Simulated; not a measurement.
# C2H6GeO (SMILES C=C[O][GeH3]): what the fields show

```yaml
atoms:
  - { symbol: C, position_ang: [1.8852, 0.2231, 0.9642] }
  - { symbol: C, position_ang: [0.6238, 0.3095, 0.5647] }
  - { symbol: O, position_ang: [0.2214, -0.0164, -0.6821] }
  - { symbol: Ge, position_ang: [-1.5067, -0.3499, -1.0195] }
  - { symbol: H, position_ang: [2.1514, 0.5320, 1.9654] }
  - { symbol: H, position_ang: [2.6619, -0.1414, 0.3037] }
  - { symbol: H, position_ang: [-0.1509, 0.6814, 1.2386] }
  - { symbol: H, position_ang: [-1.8453, -1.7585, -0.5066] }
  - { symbol: H, position_ang: [-2.3393, 0.7143, -0.2844] }
  - { symbol: H, position_ang: [-1.6183, -0.2451, -2.5409] }
```

Geometry: PBE0-D4/def2-TZVP.

Computed with RKS PBE0-D4/def2-TZVPP.

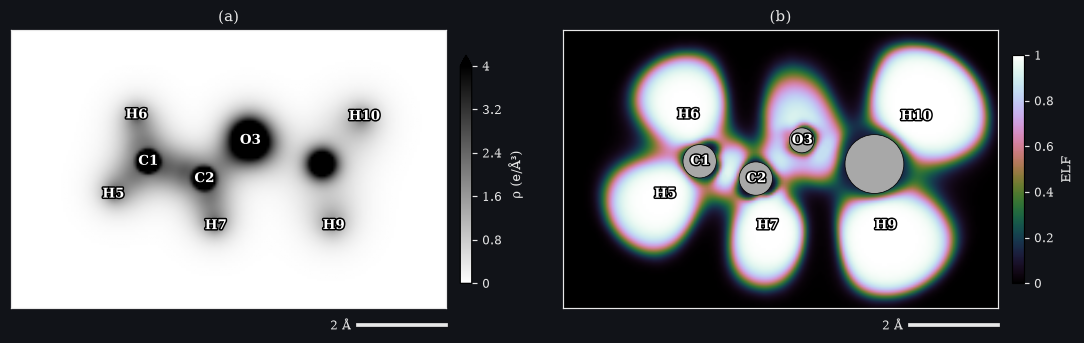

Figure 1. (a) total electron density; (b) ELF on the plane of atoms C2, C1 and H6. Grey discs cover the atomic cores in the ELF map.

### Describe what can be read from this map.

The plane passes through C, O and H nuclei.
C–C (1.33 Å): ρ at the midpoint is about 2.4 e/Å³; the ELF peaks at about 0.95 between the atoms (a multiple bond).
C–O (1.35 Å): ρ at the midpoint is about 2.4 e/Å³, with its minimum of 2 e/Å³ about 0.5 Å from C; the ELF peaks at about 0.90 between the atoms (a shared but strongly polarised pair).
C–H (1.08 Å): ρ is about 2 e/Å³ halfway; the ELF climbs to about 1 towards the hydrogen, as it does in any bond to H: a covalent bond by its length.
The ELF also peaks beside O3, away from the bonds: lone-pair regions.

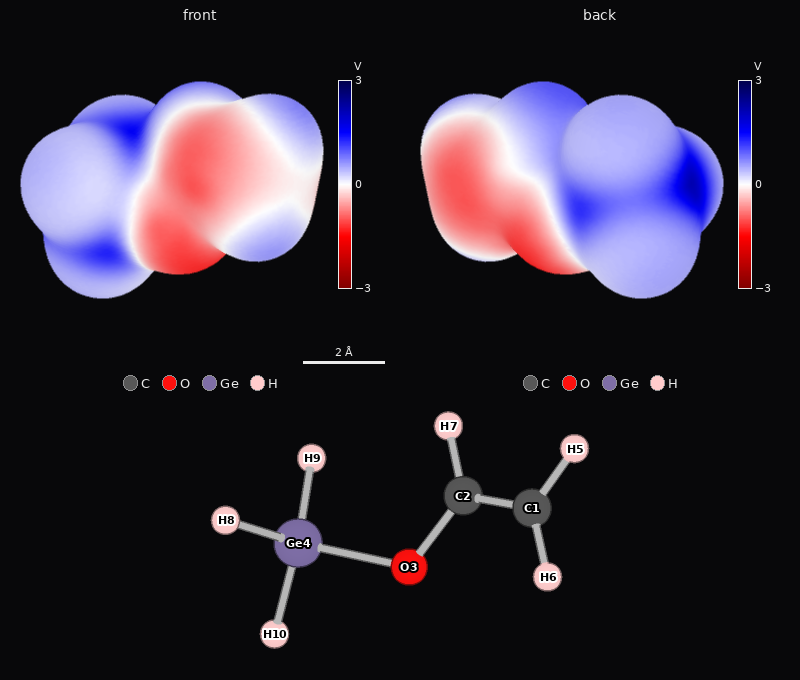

Figure 2. The electrostatic potential painted on the density surface at 0.002 e/bohr³, seen from the front and from behind; the colour scale runs from red (negative) to blue (positive). The bare structure is drawn below in the same view.

### Where is the surface potential most negative and most positive?

The most negative region (about −1.2 V) lies over O3, the most positive (about +2.0 V) over Ge4. O3 is a likely acceptor of a hydrogen bond.

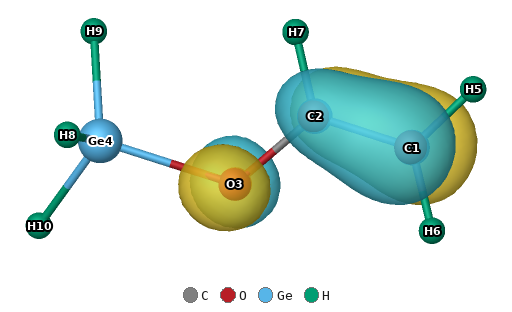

Figure 3. The HOMO at ±0.2 Å⁻³ᐟ² (yellow and cyan are the two phases), seen across its widest extent.

### Describe this orbital and give its energy.

It lies mainly on C1 (about 40 %), C2 (about 25 %) and O3 (about 20 %). Its energy is −6.61 eV.

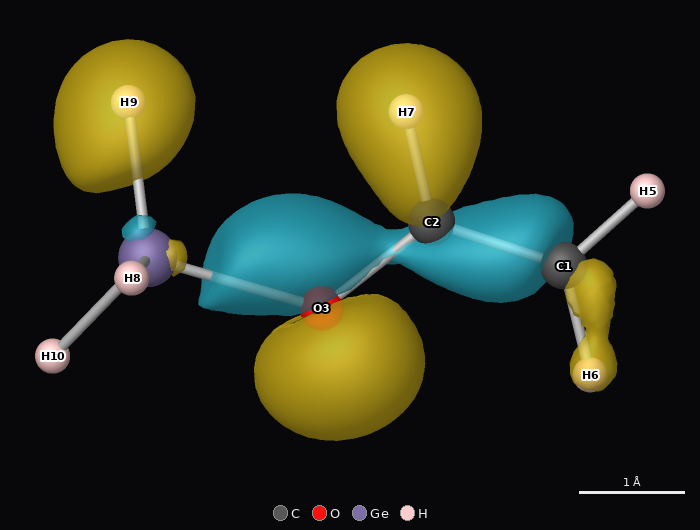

Figure 4. The HOMO−1 at ±0.15 Å⁻³ᐟ² (yellow and cyan are the two phases), seen across its widest extent.

### Describe this orbital and give its energy.

It lies mainly on O3 (about 50 %), C2 (about 15 %), Ge4 (about 10 %), H7 (about 10 %) and H9 (about 10 %). Its energy is −9.03 eV.

Time and hardware: a run of the PBE0-D4/def2-TZVPP single point behind this (10 atoms in its input) took 1.4 s (wall time) on 4 threads (processor not recorded). The program was a development build.
